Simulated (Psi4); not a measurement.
# Al$_{2}$H$_{2}$O$_{4}$: interaction calculation (part 1 of 2)

- system: Al$_{2}$H$_{2}$O$_{4}$, SMILES [O]=[Al][OH].[O]=[Al][OH]
- method: r2SCAN-3c/def2-mTZVPP, RKS (Psi4 1.11)

The geometry comes from this level: GFN2-xTB.

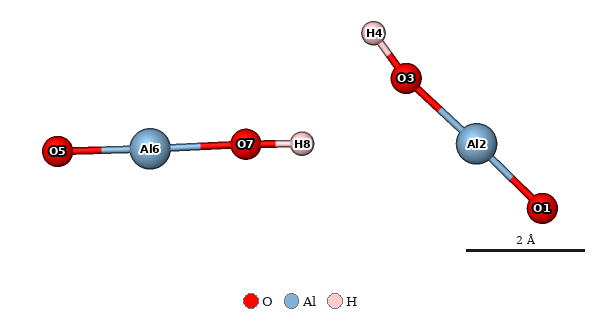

The structure as given in the input (ball-and-stick view, seen on its broad side; atoms are numbered from 1 in the order of the input). Sticks mark near contacts. Bond lengths as drawn: Al–O 1.57 to 1.64 Å and H–O 0.95 Å.

### The input (calc.dat)
```
memory 1600 MB

molecule {
  0 1
  O     -3.201390    -2.409350     0.187890
  Al    -1.948190    -1.667950     0.776950
  O     -0.636130    -0.877330     1.350780
  H      0.082330    -0.497540     1.846620
  --
  0 1
  O      2.939720     2.751280    -1.912270
  Al     1.870280     1.771650    -1.305640
  O      0.775260     0.761650    -0.648960
  H      0.118140     0.167600    -0.295380
  symmetry c1
  no_reorient
  no_com
}


result, w = energy('r2scan-3c', bsse_type='nocp', return_wfn=True)
```

Run as:
```bash
psi4 calc.dat calc.out -n 1
```

### What the program printed
```
Psi4 1.11 release

  //>>>>>>>>>>>>>>>>>>>>>>>>>>>>>>>>>>>//
  //   ManyBody Setup: N-Body Levels 2 //
  //<<<<<<<<<<<<<<<<<<<<<<<<<<<<<<<<<<<//

    Model chemistry "(auto)" (§A):          3
        Number of 1-body computations:      2 (nocp: 2, cp: 0, vmfc_compute: 0)
        Number of 2-body computations:      1 (nocp: 1, cp: 0, vmfc_compute: 0)

    -----------------------------------------------------------------------
                               Psi4 1.11 release

    h
    h
    h

    -----------------------------------------------------------------------

    Memory:     1.5 GiB
    Threads:    1
                ecpint, einsums, f̶o̶r̶t̶e̶, gauxc, gcp, g̶d̶m̶a̶, geometric, g̶p̶u̶_̶d̶f̶c̶c̶,
                i̶n̶t̶e̶g̶r̶a̶t̶o̶r̶x̶x̶, i̶p̶i̶, libefp, m̶d̶i̶, m̶p̶2̶d̶, m̶r̶c̶c̶, ooo,
                o̶p̶e̶n̶f̶e̶r̶m̶i̶o̶n̶p̶s̶i̶4̶, pcmsolver, p̶s̶i̶4̶f̶o̶c̶k̶c̶i̶, p̶s̶i̶x̶a̶s̶,
                p̶y̶e̶i̶n̶s̶u̶m̶s̶, r̶e̶s̶p̶, s̶i̶m̶i̶n̶t̶, s̶n̶s̶m̶p̶2̶,
                v̶2̶r̶d̶m̶_̶c̶a̶s̶s̶c̶f̶

   => Loading Basis Set <=

    Name: DEF2-MTZVPP
    Role: ORBITAL
    Keyword: BASIS

   => R2SCAN3C: Empirical Dispersion <=

        a1 =       0.420000
        a2 =       5.650000
       alp =      16.000000
        s6 =       1.000000
        s8 =       0.000000
        s9 =       2.000000
        ga =       2.000000
        gc =       1.000000
        wf =       6.000000

         ---------------------------------------------------------
                                   SCF
                              RKS Reference
                        1 Threads,   1525 MiB Core
         ---------------------------------------------------------

  ==> Geometry <==

    Molecular point group: c1
    Full point group: C1

    Geometry (in Bohr), charge = 0, multiplicity = 1:

       Center              X                  Y                   Z               Mass
    ------------   -----------------  -----------------  -----------------  -----------------
         O           -6.049750320779    -4.553011640372     0.355060641712    15.994914619570
         AL          -3.681545540356    -3.151968690957     1.468222713175    26.981538530000
         O           -1.202111480187    -1.657913421648     2.552604255746    15.994914619570
         H            0.155581151909    -0.940214336460     3.489606057793     1.007825032230

  Running in c1 symmetry.

  Rotational constants: A =      0.51688  B =      0.03586  C =      0.03353 [cm^-1]
  Rotational constants: A =  15495.69424  B =   1074.92997  C =   1005.19971 [MHz]
  Nuclear repulsion =   87.382456553150533

  Charge       = 0
  Multiplicity = 1
  Electrons    = 30
  Nalpha       = 15
  Nbeta        = 15

  ==> Algorithm <==

  SCF Algorithm Type is DF.
  DIIS enabled.
  MOM disabled.
  Fractional occupation disabled.
  Guess Type is SAD.
  Energy threshold   = 1.00e-06
  Density threshold  = 1.00e-06
  Integral threshold = 1.00e-12

  ==> Primary Basis <==

  Basis Set: DEF2-MTZVPP
    Blend: DEF2-MTZVPP
    Number of shells: 33
    Number of basis functions: 75
    Number of Cartesian functions: 80
    Spherical Harmonics?: true
    Max angular momentum: 2

  ==> DFT Potential <==

   => LibXC <=

    Version 7.1.2

   => Composite Functional: R2SCAN3C <=

    Deriv               =              1
    GGA                 =           TRUE
    Meta                =           TRUE

    Exchange Hybrid     =          FALSE
    MP2 Hybrid          =          FALSE

   => Exchange Functionals <=

    1.0000   XC_MGGA_X_R2SCAN

   => Correlation Functionals <=

    1.0000   XC_MGGA_C_R2SCAN

   => LibXC Density Thresholds  <==

    XC_MGGA_C_R2SCAN:  1.00E-15
    XC_MGGA_X_R2SCAN:  1.00E-11

   => Molecular Quadrature <=

    Radial Scheme          =       TREUTLER
    Pruning Scheme         =           NONE
    Nuclear Scheme         =       TREUTLER

    Blocking Scheme        =         OCTREE
    BS radius alpha        =              1
    Pruning alpha          =              1
    Radial Points          =             75
    Spherical Points       =            302
    Total Points           =          87454
    Total Blocks           =            714
    Max Points             =            255
    Max Functions          =             73
    Weights Tolerance      =       1.00E-15

   => Loading Basis Set <=

    Name: (DEF2-MTZVPP AUX)
    Role: JKFIT
    Keyword: DF_BASIS_SCF

  ==> Integral Setup <==

  DFHelper Memory: AOs need 0.014 GiB; user supplied 0.746 GiB.
  SCF_SUBTYPE=INCORE selected. In-core MEM_DF algorithm will be used.
  Using in-core AOs.

  ==> MemDFJK: Density-Fitted J/K Matrices <==

    J tasked:                   Yes
    K tasked:                    No
    wK tasked:                   No
    Memory [MiB]:               763
    Algorithm:                 Core
    Schwarz Cutoff:           1E-12
    Mask sparsity (%):       2.8089
    Fitting Condition:        1E-10

   => Auxiliary Basis Set <=

  Basis Set: (DEF2-MTZVPP AUX)
    Blend: DEF2-UNIVERSAL-JKFIT
    Number of shells: 94
    Number of basis functions: 300
    Number of Cartesian functions: 361
    Spherical Harmonics?: true
    Max angular momentum: 4

  Cached 100.0% of DFT collocation blocks in 0.372 [GiB].

  Minimum eigenvalue in the overlap matrix is 8.5921238827E-04.
  Reciprocal condition number of the overlap matrix is 1.9163589176E-04.
    Using symmetric orthogonalization.

  ==> Pre-Iterations <==

  SCF Guess: Superposition of Atomic Densities via on-the-fly atomic UHF (no occupation information).

   -------------------------
    Irrep   Nso     Nmo
   -------------------------
     A         75      75
   -------------------------
    Total      75      75
   -------------------------

  ==> Iterations <==

                           Total Energy        Delta E     RMS |[F,P]|

   @DF-RKS iter SAD:  -392.78392063600489   -3.92784e+02   0.00000e+00
   @DF-RKS iter   1:  -392.83514902170765   -5.12284e-02   1.73177e-02 DIIS/ADIIS
   @DF-RKS iter   2:  -387.23633653909485    5.59881e+00   3.41457e-02 DIIS/ADIIS
   @DF-RKS iter   3:  -393.08321961269024   -5.84688e+00   1.24308e-02 DIIS/ADIIS
   @DF-RKS iter   4:  -393.43253416814122   -3.49315e-01   4.77373e-03 DIIS/ADIIS
   @DF-RKS iter   5:  -393.47598273506071   -4.34486e-02   8.27178e-04 DIIS/ADIIS
   @DF-RKS iter   6:  -393.47744635538209   -1.46362e-03   3.25107e-04 DIIS/ADIIS
   @DF-RKS iter   7:  -393.47767377911464   -2.27424e-04   1.42138e-04 DIIS/ADIIS
   @DF-RKS iter   8:  -393.47771242809097   -3.86490e-05   5.49530e-05 DIIS
   @DF-RKS iter   9:  -393.47771984613973   -7.41805e-06   4.44882e-06 DIIS
   @DF-RKS iter  10:  -393.47771988352861   -3.73889e-08   1.29696e-06 DIIS
   @DF-RKS iter  11:  -393.47771988764976   -4.12115e-09   9.18004e-08 DIIS
  Energy and wave function converged.

  ==> Post-Iterations <==

   Electrons on quadrature grid:
      Ntotal   =   30.0000035657 ; deviation = 3.566e-06

    Orbital Energies [Eh]
    ---------------------

    Doubly Occupied:

       1A    -55.780707     2A    -18.983122     3A    -18.881015
       4A     -4.084165     5A     -2.623968     6A     -2.623911
       7A     -2.615934     8A     -0.982897     9A     -0.820303
      10A     -0.546108    11A     -0.342110    12A     -0.340971
      13A     -0.273618    14A     -0.232918    15A     -0.232854

    Virtual:

      16A     -0.096482    17A      0.002983    18A      0.003791
      19A      0.070607    20A      0.139583    21A      0.214473
      22A      0.215305    23A      0.221547    24A      0.382875
      25A      0.382947    26A      0.417649    27A      0.420856
      28A      0.429120    29A      0.431332    30A      0.454727
      31A      0.504602    32A      0.505231    33A      0.505264
      34A      0.559676    35A      0.576436    36A      0.576924
      37A      0.669746    38A      0.701196    39A      0.819217
      40A      0.823201    41A      0.831546    42A      0.833321
      43A      1.032184    44A      1.116079    45A      1.116339
      46A      1.157657    47A      1.411519    48A      1.650492
      49A      2.054930    50A      2.064189    51A      2.148275
      52A      2.150327    53A      2.208425    54A      2.629482
      55A      2.635230    56A      2.667476    57A      2.740340
      58A      2.743010    59A      2.790105    60A      2.819132
      61A      2.820675    62A      2.933918    63A      2.933968
      64A      2.952132    65A      2.955896    66A      3.029078
      67A      3.110607    68A      3.176783    69A      3.228181
      70A      3.422358    71A      3.911407    72A      4.523711
      73A      6.720154    74A     43.532742    75A     43.546855

    Final Occupation by Irrep:
              A
    DOCC [    15 ]
    NA   [    15 ]
    NB   [    15 ]

  @DF-RKS Final Energy:  -393.47771988764976

   => Energetics <=

    Nuclear Repulsion Energy =             87.3824565531505328
    One-Electron Energy =                -719.7303774335337039
    Two-Electron Energy =                 275.0897239444959155
    DFT Exchange-Correlation Energy =     -36.2199926929810374
    Empirical Dispersion Energy =           0.0004697412185735
    VV10 Nonlocal Energy =                  0.0000000000000000
    Total Energy =                       -393.4777198876497550

Computation Completed

Properties will be evaluated at   0.000000,   0.000000,   0.000000 [a0]

Properties computed using the SCF density matrix

 Multipole Moments:

 ------------------------------------------------------------------------------------
     Multipole            Electronic (a.u.)      Nuclear  (a.u.)        Total (a.u.)
 ------------------------------------------------------------------------------------

 L = 1.  Multiply by 2.5417464519 to convert [e a0] to [Debye]
 Dipole X            :        107.4217157         -105.7194053            1.7023104
 Dipole Y            :         92.5751755          -91.6032078            0.9719676
 Dipole Z            :        -44.9186602           45.8378205            0.9191603
 Magnitude           :                                                    2.1650491

 ------------------------------------------------------------------------------------

	total time  =          6 seconds =       0.10 minutes

    Psi4 run time: 0:00:06.46

    -----------------------------------------------------------------------
                               Psi4 1.11 release

    h
    h
    h

    -----------------------------------------------------------------------

    Memory:     1.5 GiB
    Threads:    1
                ecpint, einsums, f̶o̶r̶t̶e̶, gauxc, gcp, g̶d̶m̶a̶, geometric, g̶p̶u̶_̶d̶f̶c̶c̶,
                i̶n̶t̶e̶g̶r̶a̶t̶o̶r̶x̶x̶, i̶p̶i̶, libefp, m̶d̶i̶, m̶p̶2̶d̶, m̶r̶c̶c̶, ooo,
                o̶p̶e̶n̶f̶e̶r̶m̶i̶o̶n̶p̶s̶i̶4̶, pcmsolver, p̶s̶i̶4̶f̶o̶c̶k̶c̶i̶, p̶s̶i̶x̶a̶s̶,
                p̶y̶e̶i̶n̶s̶u̶m̶s̶, r̶e̶s̶p̶, s̶i̶m̶i̶n̶t̶, s̶n̶s̶m̶p̶2̶,
                v̶2̶r̶d̶m̶_̶c̶a̶s̶s̶c̶f̶

  ==> Geometry <==

    Molecular point group: c1
    Full point group: C1

    Geometry (in Bohr), charge = 0, multiplicity = 1:

       Center              X                  Y                   Z               Mass
    ------------   -----------------  -----------------  -----------------  -----------------
         O            5.555265685531     5.199165694450    -3.613666577929    15.994914619570
         AL           3.534316977921     3.347933290167    -2.467302018443    26.981538530000
         O            1.465029076022     1.439309903455    -1.226356666377    15.994914619570
         H            0.223252244462     0.316718098627    -0.558187302938     1.007825032230

  Running in c1 symmetry.

  Rotational constants: A =     55.08682  B =      0.02966  C =      0.02965 [cm^-1]
  Rotational constants: A = 1651461.20570  B =    889.27032  C =    888.79176 [MHz]
  Nuclear repulsion =   87.519201295428360

  Charge       = 0
  Multiplicity = 1
  Electrons    = 30
  Nalpha       = 15
  Nbeta        = 15

   => Molecular Quadrature <=

    Radial Scheme          =       TREUTLER
    Pruning Scheme         =           NONE
    Nuclear Scheme         =       TREUTLER
```

Timing: the Psi4 run behind this (8 atoms in its input) took 37 s of wall time on one thread of AMD EPYC 7B13 (Zen 3). The host was shared with other jobs.
